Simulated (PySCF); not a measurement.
SiAs (charge +1, triplet)

```yaml
atoms:
  - { symbol: Si, position_ang: [0.0000, 0.0000, -1.6994] }
  - { symbol: As, position_ang: [0.0000, 0.0000, 0.6346] }
```

Method: PBE0/cc-pVDZ(-PP), non-relativistic Hamiltonian with scalar-relativistic core potentials where named, at a bond length of 2.334 Å in PySCF 2.14.0.

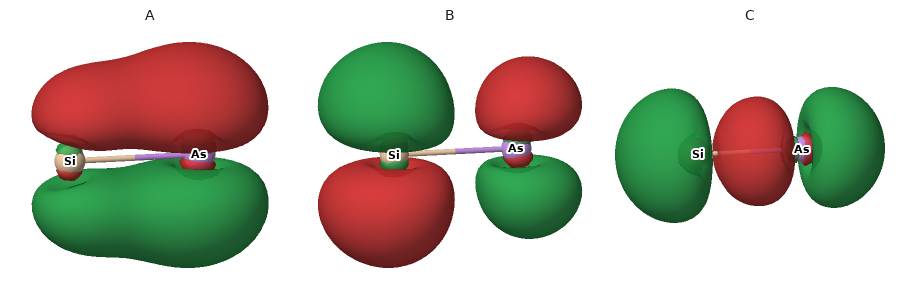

Figure 1. Three frontier α-spin orbitals, each drawn at the value that holds 80 % of its norm (green and red are the two phases), in no order; of a degenerate pair one member is drawn.

> Name the orbitals and rank them from lowest to highest energy.

Orbital A: π, occupied in this spin, −13.73 eV; mainly on As (75 %).
Orbital C: σ, occupied in this spin, −13.37 eV; shared between the atoms (Si 50 %, As 50 %).
Orbital B: π, empty in this spin, −9.05 eV; mainly on Si (75 %).

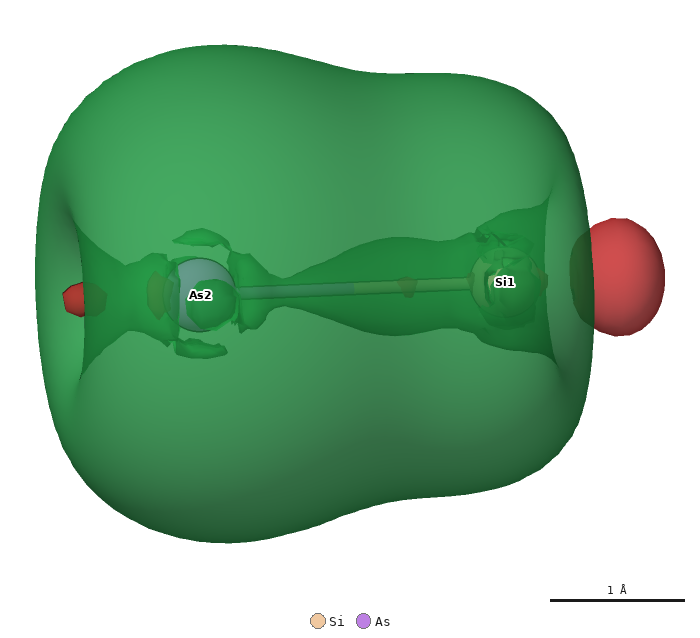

Figure 2. Isosurfaces of the spin density (α minus β) at +0.015 (green) and −0.015 e/Å³ (red), seen from one side.

> Where is the unpaired spin?

The unpaired spin (2 electrons) lies mostly on As2 (about 1.5) and Si1 (about 0.5), in electrons by Hirshfeld's partition.

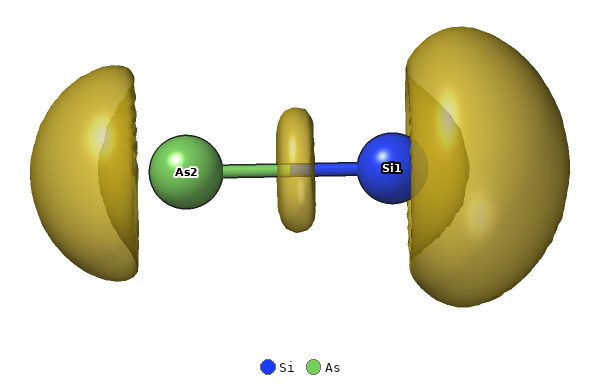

Figure 3. Isosurface of the ELF at 0.8 (yellow), seen from one side. Core shells and regions of very low density are left out.

> What do the ELF domains correspond to?

At this value the surface marks out one region between bonded As–Si atoms (shared pairs), one lobe on As, pointing away from the bonds (non-bonding electrons) and one lobe on Si, pointing away from the bonds (non-bonding electrons). Along the contacts the grid gives the following. Si–As (2.33 Å): the ELF peaks at about 0.90 between the atoms, as expected for localised, covalent bonding.

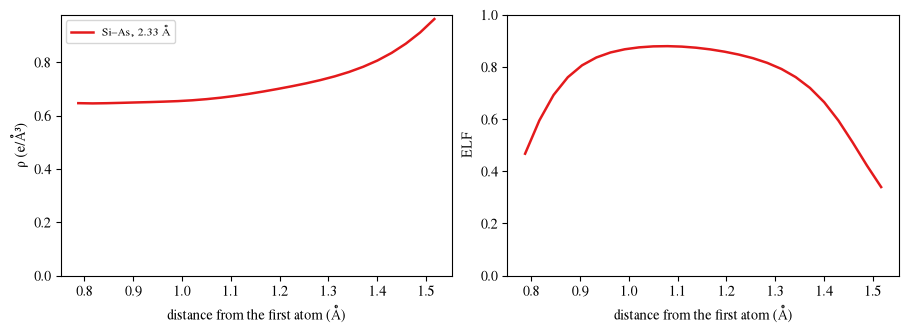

Figure 4. Electron density and electron localisation function along straight lines between neighbouring atoms. The curves leave out the atomic cores.

> What kind of bonding do the profiles show?

Si–As (2.33 Å): ρ at the midpoint is about 0.69 e/Å³; the ELF peaks at about 0.90 between the atoms (localised, covalent bonding).
